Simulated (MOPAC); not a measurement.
# PM3 run of C8H9F5O2 (SMILES C=C(C)CCOC(=O)C(F)(F)C(F)(F)F)

What is the adiabatic ionisation energy of C8H9F5O2 at PM3? 

The calculation is run with MOPAC 23.2.5.

9 further runs of the same task are left out: 2 that didn't finish, 7 set aside as unsound or not needed.

**1. The system as given**

C8H9F5O2 has 24 atoms, charge 0, and is taken as a singlet. As SMILES, `C=C(C)CCOC(=O)C(F)(F)C(F)(F)F`. All atoms were displaced at random from a relaxed shape. The run starts from this shape.

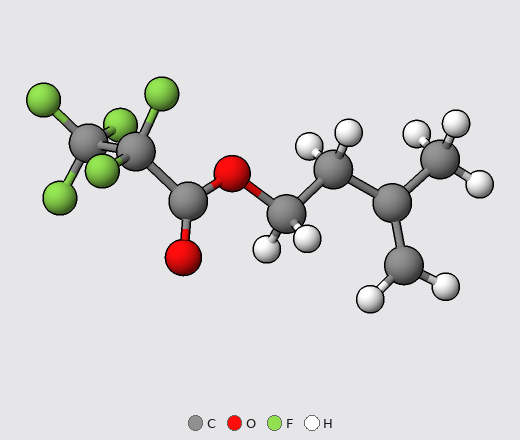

The structure, seen from a chosen angle (carbon grey, oxygen red, fluorine green, hydrogen white).

**2. A geometry optimisation at PM3**

The input, mol.mop:

```
EF GNORM=0.05 CYCLES=600 DISP MULLIK BONDS PM3 AUX(PRECISION=9) THREADS=1
C8H9F5O2
C=C(C)CCOC(=O)C(F)(F)C(F)(F)F
C -3.044738 1 -1.305406 1 0.212049 1
C -2.692806 1 -0.028912 1 0.071583 1
C -3.726303 1 1.047691 1 0.033277 1
C -1.273000 1 0.458677 1 -0.129818 1
C -0.239895 1 -0.656259 1 -0.153557 1
O 1.075570 1 -0.000569 1 -0.346807 1
C 2.091430 1 -0.773987 1 -0.465075 1
O 2.133464 1 -1.981062 1 -0.376708 1
C 3.363115 1 0.097131 1 -0.641873 1
F 4.344971 1 -0.624491 1 -1.261453 1
F 3.111229 1 1.182627 1 -1.409132 1
C 3.895360 1 0.575329 1 0.725777 1
F 4.968515 1 1.349543 1 0.627034 1
F 2.940750 1 1.269799 1 1.377836 1
F 4.210527 1 -0.457351 1 1.494164 1
H -4.065264 1 -1.587490 1 0.395134 1
H -2.333982 1 -2.123960 1 0.274445 1
H -3.693237 1 1.568298 1 -0.920377 1
H -3.493613 1 1.784051 1 0.819944 1
H -4.693784 1 0.680472 1 0.208187 1
H -1.031569 1 1.145065 1 0.664335 1
H -1.225358 1 0.996767 1 -1.084723 1
H -0.408171 1 -1.390526 1 -0.956148 1
H -0.191937 1 -1.174898 1 0.807309 1
```

Started as:

```
$ mopac mol.mop
```

mol.out:

```text
MOPAC v23.2.5
PM3 CALCULATION RESULTS
[...]
 *  GNORM      - EXIT WHEN GRADIENT NORM DROPS BELOW 0.050
[...]
           Empirical Formula: C8 H9 O2 F5  =    24 atoms
      MOLECULAR POINT GROUP   :   C1
[...]
 CYCLE:     1 TIME:   0.023 TIME LEFT:  2.00D  GRAD.:   180.603 HEAT: -316.2081
[...]
 CYCLE:   114 TIME:   0.016 TIME LEFT:  2.00D  GRAD.:     0.046 HEAT: -326.8724
[...]
     SCF FIELD WAS ACHIEVED
[...]
                              SUM =       -326.87240 KCAL/MOL = FINAL HEAT OF FORMATION
          TOTAL ENERGY            =      -3876.82334 EV
          ELECTRONIC ENERGY       =     -18545.92597 EV
          CORE-CORE REPULSION     =      14669.10263 EV
          COSMO AREA              =        234.22 SQUARE ANGSTROMS
          COSMO VOLUME            =        243.87 CUBIC ANGSTROMS
          GRADIENT NORM           =          0.04621          =       0.00943 PER ATOM
          IONIZATION POTENTIAL    =         10.212901 EV
          HOMO LUMO ENERGIES (EV) =        -10.213 -0.653
          NO. OF FILLED LEVELS    =         44
          MOLECULAR WEIGHT        =        232.1499         POINT GROUP:  C1
[...]
                             CARTESIAN COORDINATES
   1    C       -3.062057124    -1.308012211     0.203272065
   2    C       -2.685080201    -0.033810057     0.100992241
   3    C       -3.689269746     1.067045026     0.079989594
   4    C       -1.268322970     0.433557283     0.010222525
   5    C       -0.256371192    -0.689778564    -0.188799467
   6    O        1.016391211    -0.041187581    -0.330621125
   7    C        2.104770010    -0.818641198    -0.534664668
   8    O        2.057345670    -2.023815124    -0.591807457
   9    C        3.398366714     0.045568636    -0.673011959
  10    F        4.426732341    -0.658660601    -1.193603955
  11    F        3.243418699     1.082948963    -1.525181777
  12    C        3.857307123     0.628126304     0.756485750
  13    F        4.969883649     1.373855299     0.641575367
[...]
              NET ATOMIC CHARGES AND DIPOLE CONTRIBUTIONS
  ATOM NO.   TYPE          CHARGE      No. of ELECS.   s-Pop       p-Pop
    1          C          -0.172675        4.1727     1.18136     2.99132
    2          C          -0.110894        4.1109     1.19573     2.91517
    3          C          -0.075049        4.0750     1.12769     2.94736
    4          C          -0.075565        4.0756     1.14912     2.92645
    5          C           0.077513        3.9225     1.16108     2.76140
    6          O          -0.239858        6.2399     1.83615     4.40371
    7          C           0.337015        3.6630     1.19170     2.47129
    8          O          -0.301419        6.3014     1.86228     4.43914
    9          C           0.202277        3.7977     1.20080     2.59692
   10          F          -0.098198        7.0982     1.76808     5.33011
   11          F          -0.101386        7.1014     1.76876     5.33263
   12          C           0.312605        3.6874     1.18763     2.49977
[...]
 DIPOLE           X         Y         Z       TOTAL
 POINT-CHG.    -2.550     0.767     0.074     2.664
 HYBRID        -0.132    -0.124     0.017     0.182
 SUM           -2.683     0.643     0.091     2.760
[...]
 * JOB ENDED NORMALLY *
[...]
```

It took 1.6 s on 1 thread of Arm Neoverse N1, shared host.

Step by step:

| step | energy from the first frame kept (eV) | largest force (eV/Å) |
| --- | --- | --- |
| 0 | 0.0000 | 4.6874 |
| 5 | -0.4231 | 0.7275 |
| 10 | -0.4450 | 0.2813 |
| 15 | -0.4511 | 0.0827 |
| 20 | -0.4564 | 0.2036 |
| 25 | -0.4579 | 0.1000 |
| 30 | -0.4594 | 0.0280 |
| 35 | -0.4599 | 0.0179 |
| 40 | -0.4601 | 0.0102 |
| 45 | -0.4603 | 0.0234 |
| 50 | -0.4607 | 0.0121 |
| 55 | -0.4610 | 0.0133 |
| 60 | -0.4616 | 0.0139 |
| 65 | -0.4617 | 0.0085 |
| 70 | -0.4619 | 0.0146 |
| 75 | -0.4621 | 0.0096 |
| 80 | -0.4620 | 0.0586 |
| 85 | -0.4622 | 0.0133 |
| 90 | -0.4622 | 0.0280 |
| 95 | -0.4624 | 0.0037 |
| 100 | -0.4623 | 0.0494 |
| 105 | -0.4624 | 0.0059 |
| 110 | -0.4624 | 0.0216 |
| 113 | -0.4624 | 0.0007 |

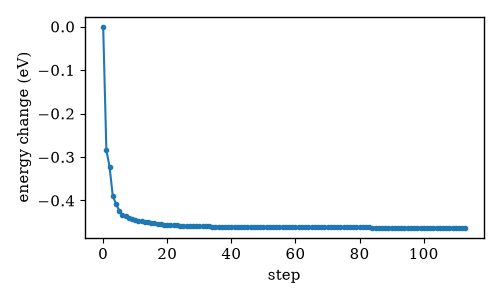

Energy along the run.

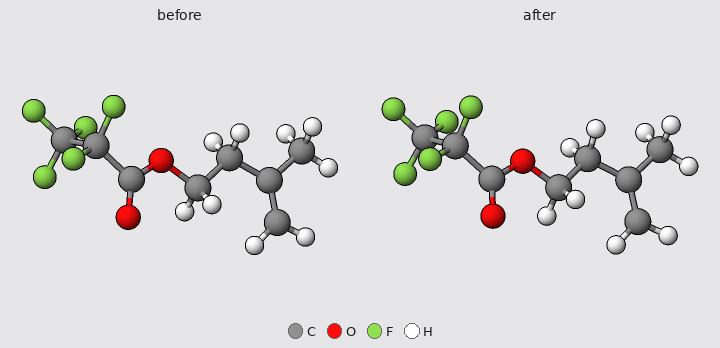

Before and after, at one scale.

After the run. Some bond lengths: C1–C2 1.333 Å, C2–C3 1.490 Å, C2–C4 1.495 Å, C4–C5 1.525 Å, C5–O6 1.436 Å, O6–C7 1.353 Å, C7–O8 1.207 Å, C7–C9 1.562 Å, C9–F10 1.351 Å, C9–F11 1.351 Å, C9–C12 1.610 Å, C12–F13 1.344 Å, C12–F14 1.343 Å, C12–F15 1.343 Å, C1–H16 1.087 Å, C1–H17 1.086 Å. Some angles: C1–C2–C3 121.1°, C1–C2–C4 124.9°, C3–C2–C4 114.0°, C2–C4–C5 114.0°, C4–C5–O6 105.6°, C5–O6–C7 117.9°, O6–C7–O8 123.3°, O6–C7–C9 111.2°, O8–C7–C9 125.5°, C7–C9–F10 112.1°.

**3. The doublet cation: a structure relaxation at PM3**

The input, job.mop:

```
PM3 UHF CHARGE=1 CYCLES=600 GNORM=0.05 DOUBLET DISP AUX(PRECISION=6) THREADS=1
C8H9F5O2

C     -3.062057 1    -1.308012 1     0.203272 1
C     -2.685080 1    -0.033810 1     0.100992 1
C     -3.689270 1     1.067045 1     0.079990 1
C     -1.268323 1     0.433557 1     0.010223 1
C     -0.256371 1    -0.689779 1    -0.188799 1
O      1.016391 1    -0.041188 1    -0.330621 1
C      2.104770 1    -0.818641 1    -0.534665 1
O      2.057346 1    -2.023815 1    -0.591807 1
C      3.398367 1     0.045569 1    -0.673012 1
F      4.426732 1    -0.658661 1    -1.193604 1
F      3.243419 1     1.082949 1    -1.525182 1
C      3.857307 1     0.628126 1     0.756486 1
F      4.969884 1     1.373855 1     0.641575 1
F      2.926716 1     1.418276 1     1.316474 1
F      4.138788 1    -0.339319 1     1.644885 1
H     -4.106394 1    -1.600500 1     0.274926 1
H     -2.370396 1    -2.145577 1     0.223746 1
H     -3.664043 1     1.597620 1    -0.881818 1
H     -3.481142 1     1.801848 1     0.869652 1
H     -4.713959 1     0.701882 1     0.229189 1
H     -1.031494 1     1.004152 1     0.932539 1
H     -1.191300 1     1.164541 1    -0.822250 1
H     -0.471509 1    -1.285352 1    -1.096327 1
H     -0.220440 1    -1.378772 1     0.676598 1
```

Started as:

```
$ mopac job.mop
```

job.out:

```text
MOPAC v23.2.5
PM3 CALCULATION RESULTS
[...]
 *  GNORM      - EXIT WHEN GRADIENT NORM DROPS BELOW 0.050
[...]
           Empirical Formula: C8 H9 O2 F5  =    24 atoms
      MOLECULAR POINT GROUP   :   C1
[...]
 CYCLE:     1 TIME:   0.031 TIME LEFT:  2.00D  GRAD.:   214.654 HEAT: -100.1954
[...]
 CYCLE:   193 TIME:   0.016 TIME LEFT:  2.00D  GRAD.:     0.073 HEAT: -108.6561
[...]
     SCF FIELD WAS ACHIEVED
[...]
                              SUM =       -108.65611 KCAL/MOL = FINAL HEAT OF FORMATION
          TOTAL ENERGY            =      -3867.36059 EV
          ELECTRONIC ENERGY       =     -18544.37426 EV
          CORE-CORE REPULSION     =      14677.01368 EV
          COSMO AREA              =        234.30 SQUARE ANGSTROMS
          COSMO VOLUME            =        244.24 CUBIC ANGSTROMS
          GRADIENT NORM           =          0.07314          =       0.01493 PER ATOM
          IONIZATION POTENTIAL    =         15.225439 EV
          ALPHA SOMO LUMO (EV)    =        -15.226 -7.180
          BETA  SOMO LUMO (EV)    =        -15.225 -8.564
          NO. OF ALPHA ELECTRONS  =         44
          NO. OF BETA  ELECTRONS  =         43
          MOLECULAR WEIGHT        =        232.1499         POINT GROUP:  C1
[...]
                             CARTESIAN COORDINATES
   1    C       -3.065129589    -1.318732622     0.118895021
   2    C       -2.645648174     0.035206949     0.102331882
   3    C       -3.665657495     1.078503775     0.191760463
   4    C       -1.242333815     0.424831685     0.006234975
   5    C       -0.237378828    -0.705652750    -0.230762323
   6    O        1.022078774    -0.055480473    -0.363550877
   7    C        2.131682667    -0.836422031    -0.550921112
   8    O        2.043418330    -2.034889932    -0.597632890
   9    C        3.418308205     0.035942731    -0.672362244
  10    F        4.455394771    -0.669398203    -1.164924030
  11    F        3.257852823     1.060473808    -1.537585613
  12    C        3.833385754     0.637466336     0.766637697
  13    F        4.929378106     1.403046567     0.672445152
[...]
              NET ATOMIC CHARGES AND DIPOLE CONTRIBUTIONS
  ATOM NO.   TYPE          CHARGE      No. of ELECS.   s-Pop       p-Pop
    1          C           0.064692        3.9353     1.22837     2.70694
    2          C           0.252150        3.7479     1.23288     2.51497
    3          C          -0.179186        4.1792     1.14133     3.03786
    4          C          -0.178392        4.1784     1.16743     3.01096
    5          C           0.083304        3.9167     1.15323     2.76346
    6          O          -0.256681        6.2567     1.83834     4.41834
    7          C           0.335731        3.6643     1.20075     2.46352
    8          O          -0.268460        6.2685     1.85985     4.40861
    9          C           0.218546        3.7815     1.19343     2.58802
   10          F          -0.081222        7.0812     1.76571     5.31551
   11          F          -0.094983        7.0950     1.76847     5.32652
   12          C           0.318850        3.6812     1.18394     2.49721
[...]
 DIPOLE           X         Y         Z       TOTAL
 POINT-CHG.   -21.439    -0.574     0.394    21.450
 HYBRID        -0.511    -0.130     0.013     0.527
 SUM          -21.950    -0.704     0.407    21.965
[...]
                    (S**2)  =    0.759457
[...]
 * JOB ENDED NORMALLY *
[...]
```

It took 3.6 s on 1 thread of Arm Neoverse N1, shared host.

Step by step:

| step | energy from the first frame kept (eV) | largest force (eV/Å) |
| --- | --- | --- |
| 0 | 0.0000 | 7.1244 |
| 8 | -0.3199 | 0.1750 |
| 16 | -0.3227 | 0.0894 |
| 24 | -0.3239 | 0.1082 |
| 32 | -0.3400 | 0.3916 |
| 40 | -0.3540 | 0.1229 |
| 48 | -0.3571 | 0.0229 |
| 56 | -0.3632 | 0.0283 |
| 64 | -0.3645 | 0.0147 |
| 72 | -0.3652 | 0.0152 |
| 80 | -0.3655 | 0.0246 |
| 88 | -0.3660 | 0.0097 |
| 96 | -0.3660 | 0.0532 |
| 104 | -0.3666 | 0.0102 |
| 112 | -0.3667 | 0.0096 |
| 120 | -0.3668 | 0.0021 |
| 128 | -0.3668 | 0.0045 |
| 136 | -0.3662 | 0.0936 |
| 144 | -0.3667 | 0.0324 |
| 152 | -0.3668 | 0.0031 |
| 160 | -0.3669 | 0.0034 |
| 168 | -0.3665 | 0.0452 |
| 176 | -0.3669 | 0.0081 |
| 184 | -0.3669 | 0.0022 |
| 192 | -0.3669 | 0.0014 |

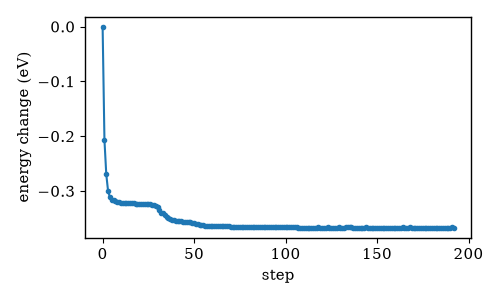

Energy along the run.

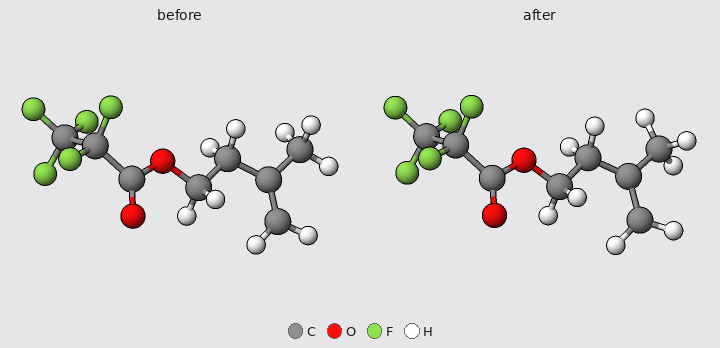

Before and after, at one scale.

After the run. Some bond lengths: C1–C2 1.418 Å, C2–C3 1.462 Å, C2–C4 1.460 Å, C4–C5 1.531 Å, C5–O6 1.424 Å, O6–C7 1.370 Å, C7–O8 1.203 Å, C7–C9 1.559 Å, C9–F10 1.347 Å, C9–F11 1.351 Å, C9–C12 1.614 Å, C12–F13 1.340 Å, C12–F14 1.345 Å, C12–F15 1.342 Å, C1–H16 1.091 Å, C1–H17 1.092 Å. Some angles: C1–C2–C3 118.3°, C1–C2–C4 122.7°, C3–C2–C4 119.0°, C2–C4–C5 116.4°, C4–C5–O6 104.9°, C5–O6–C7 118.0°, O6–C7–O8 120.9°, O6–C7–C9 111.1°, O8–C7–C9 128.0°, C7–C9–F10 111.8°.

**4. Outcome**

Level: PM3.

```
                                                               quantity            value
                                    run 1, PM3: total energy at the end    -142.47063 Eh
                                              run 1, PM3: dipole moment           2.76 D
                                                run 1, PM3: HOMO energy        -10.21 eV
                                                run 1, PM3: LUMO energy         -0.65 eV
                                              run 1, PM3: HOMO–LUMO gap          9.56 eV
                                          run 1, PM3: heat of formation  -326.9 kcal/mol
                                doublet cation: total energy at the end    -142.12288 Eh
                             doublet cation: HOMO energy (over α and β)        -15.22 eV
                             doublet cation: LUMO energy (over α and β)         -8.56 eV
                                      doublet cation: heat of formation  -108.7 kcal/mol
                                                   doublet cation: ⟨S²⟩            0.759
adiabatic ionisation energy (to the doublet cation, no zero-point term)         9.463 eV
```

What this shows: The adiabatic ionisation energy (to the doublet cation, no zero-point term) is 9.46 eV (218 kcal/mol). The optimisation (run 1, PM3) took 113 steps and changed the energy by -0.462 eV. The optimisation (doublet cation) took 192 steps and changed the energy by -0.367 eV.
